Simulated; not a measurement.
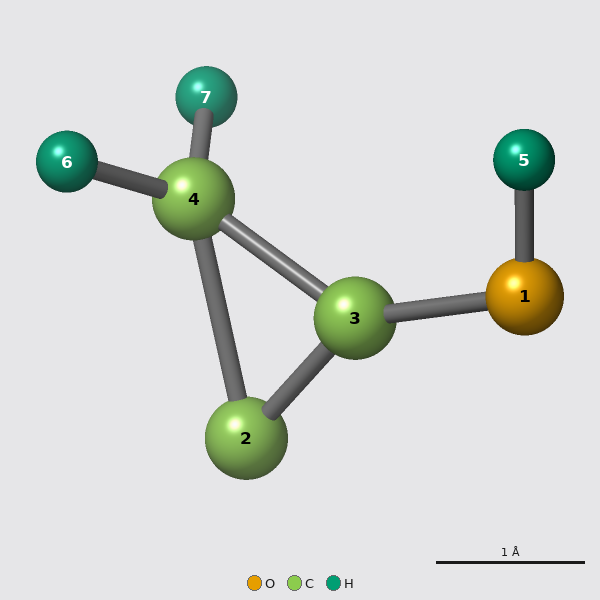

Orthographic view with a scale bar. Charge −1, singlet. The geometry was computed by an optimisation with PBE0-D4/def2-TZVPD. No frequency run is at hand to confirm it as a minimum.

Reconstruct the coordinates (Å) as seen: x to the right, y up, z towards the viewer, origin at the mean of the atomic positions.

```xyz
7
C3H3O
O    1.50  -0.39   0.83
C   -0.38  -1.35  -0.63
C    0.36  -0.54   0.07
C   -0.74   0.27  -0.39
H    1.50   0.53   1.10
H   -1.59   0.52   0.26
H   -0.65   0.96  -1.24
```

The PBE0-D4/def2-TZVPD run behind this (7 atoms in its input) took 25 s of wall time on 2 threads of Arm Neoverse V2. The host was shared with other jobs. The program was a development build.
